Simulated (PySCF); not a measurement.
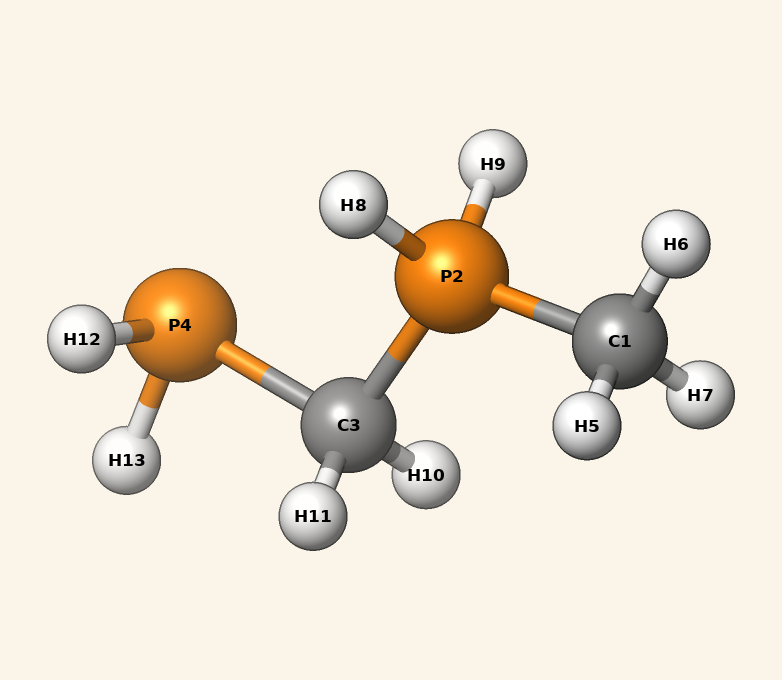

Charge +1, singlet. Computed geometry: GFN2-xTB optimisation. No frequency run is at hand to confirm it as a minimum. Properties computed with B3LYP/pcJ-1 indirect spin-spin coupling, non-relativistic, gas phase (PySCF 2.14.0). Isotopes: 13C, 1H, 31P.

Give the spin–spin coupling constants of these pairs, with the number of bonds between them: C1/P2, P2/H8, P2/H9, P4/H12, P4/H13, P2/H5, P2/P4, P2/H11, P2/H10, P4/H10, P2/H12, P4/H8, P4/H9.

```csv
pair,bonds apart,J (Hz)
"C1, P2",1,40.9
"P2, H8",1,499.9
"P2, H9",1,517.2
"P4, H12",1,195.6
"P4, H13",1,218.1
"P2, H5",2,−9.0
"P2, P4",2,122.4
"P2, H11",2,−0.8
"P2, H10",2,−12.2
"P4, H10",2,6.1
"P2, H12",3,−1.5
"P4, H8",3,3.3
"P4, H9",3,3.4
```

The geometry is semi-empirical. Around P such bond lengths and angles can be off by a tenth of an ångström or more and by several degrees, and values that hang on the shape move with them.

The B3LYP/pcJ-1 indirect spin-spin coupling run behind this (13 atoms in its input) took 66 s of wall time on one thread (processor not recorded).
